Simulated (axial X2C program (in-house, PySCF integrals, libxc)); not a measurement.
**Relativistic diatomic calculation for MoRb**

MoRb, single determinant with M_S = 5/2 and |Λ| = 0. Computed at this level: PBE0, spin-free X2C-1e, Mo dyall-cv3z, Rb dyall-cv3z (cores contracted) (axial X2C program (in-house, PySCF integrals, libxc)).

### The input
```
{"zs": [42, 37], "q": 0, "bas": ["dyall-cv3z", "dyall-cv3z"], "levels": ["PBE0", "HF", "PW91"], "cc": true, "r0": 3.48, "thr": -1.0, "nmax": 90, "npts": 10, "nst": 2, "ntry": 6}
```

The line is the task of a batch: nuclear charges, charge, bases, the levels to run, a first guess of the distance and further settings. This report covers PBE0 without spin-orbit coupling. The log is that of the reference distance 3.557 Å.

The run was one of a batch that the task file lists, launched with:
```bash
python <driver script> task.json out
```

### Log
```
spin-free X2C-1e  PBE0
basis functions 282  fitting functions 1356  grid points 5806
iter        total energy     max residual
   1      -7028.142006432     2.02e+00
   2      -7028.834067943     1.08e-02
   3      -7028.833191337     1.50e-02
   4      -7028.838291978     1.03e-03
   5      -7028.838329339     5.55e-04
   6      -7028.838334926     1.74e-04
   7      -7028.838335731     9.49e-05
   8      -7028.838336032     1.92e-05
   9      -7028.838336174     5.40e-06
  10      -7028.838336190     3.33e-06
  11      -7028.838336191     1.13e-06
converged
one-electron -10181.46806949  Coulomb 3147.32639618  exact exchange -55.60041915  xc functional -170.28583771  nuclear repulsion 231.18959398
```

### The points of the curve

| R (Å) | E (hartree) | dipole (D; origin at the first atom, positive when the second is positive) | highest filled (eV) | lowest empty (eV) |
| --- | --- | --- | --- | --- |
| 3.344 | −7028.837408 | 5.07 | −3.22 | −1.24 |
| 3.450 | −7028.838132 | 5.16 | −3.21 | −1.26 |
| 3.557 | −7028.838336 | 5.25 | −3.20 | −1.27 |
| 3.682 | −7028.838058 | 5.33 | −3.19 | −1.29 |
| 3.806 | −7028.837372 | 5.39 | −3.18 | −1.31 |

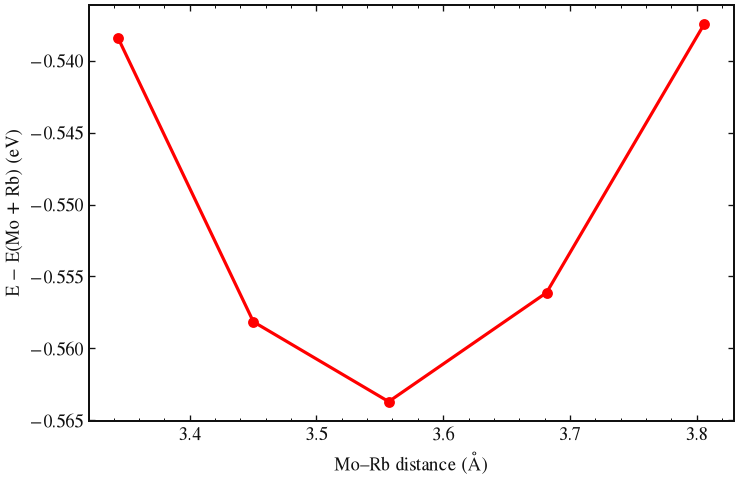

**Figure 1.** Energy at 5 bond lengths, for one set of occupations held fixed; the line joins the points. A polynomial of degree 3 through 5 points gives rₑ = 3.552 Å, ωₑ = 76.69 cm⁻¹ and Bₑ = 0.02939 cm⁻¹. The minimum lies 0.56 eV below Mo + Rb, each computed as one determinant at the same level.

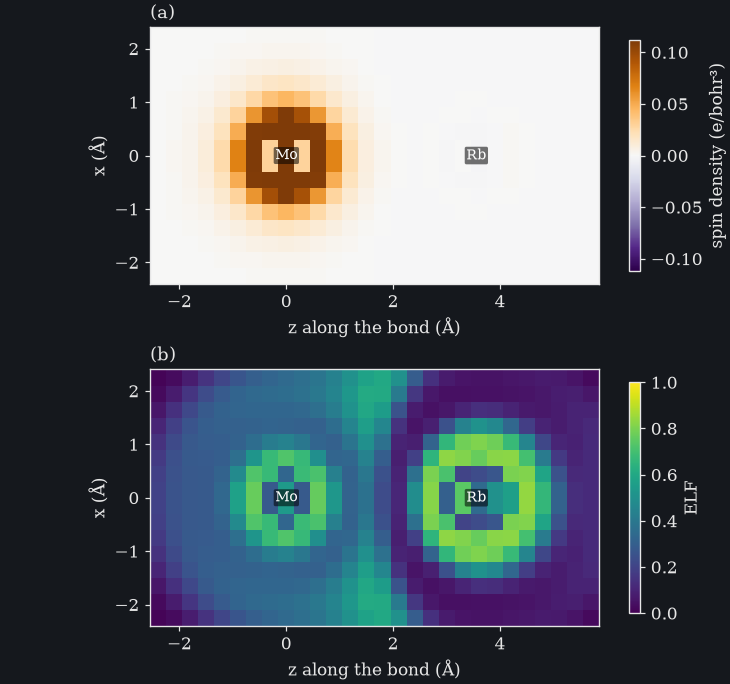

**Figure 2.** (a) spin density; (b) electron localisation function, in a plane that holds the axis, at 3.56 Å, on points 0.3 Å apart (one half computed, the other mirrored); the structure near the nuclei is finer than these points.

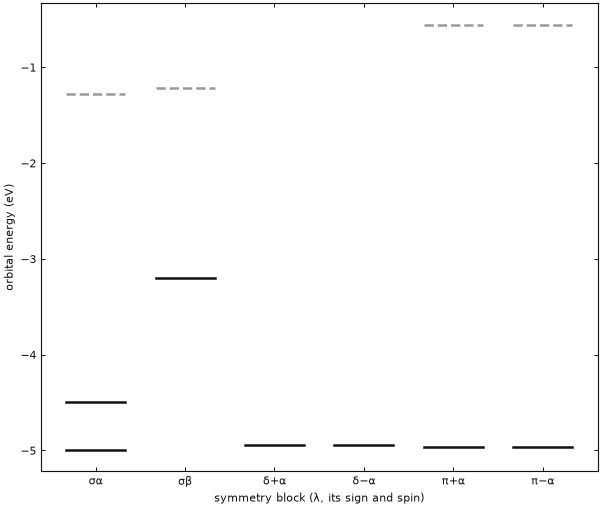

**Figure 3.** Orbital energies near the frontier at 3.56 Å, filled (solid) and empty (dashed); a label such as π−α means λ = −1 and α spin. The highest filled orbital (σβ; 52 % Rb s, 36 % Mo s) lies at −3.20 eV, the lowest empty one (σα; 53 % Rb s, 30 % Mo p) at −1.27 eV.

### Key numbers

```
                    quantity                                                                 value
                     outcome                                                             converged
              bond length rₑ                                                               3.552 Å
                          ωₑ                                                            76.69 cm⁻¹
       energy at the minimum                                                   −7028.83833 hartree
   depth below the fragments                                                               0.56 eV
largest ⟨S²⟩ along the curve                                                                  9.10
                    hardware  1 thread of Arm Neoverse N1, 98 GiB of memory available, shared host
                   wall time                                                                 9.8 s
                 peak memory                                                               1.1 GiB
```

### Remarks

Caveats: 5 of the 10 points asked for were kept.
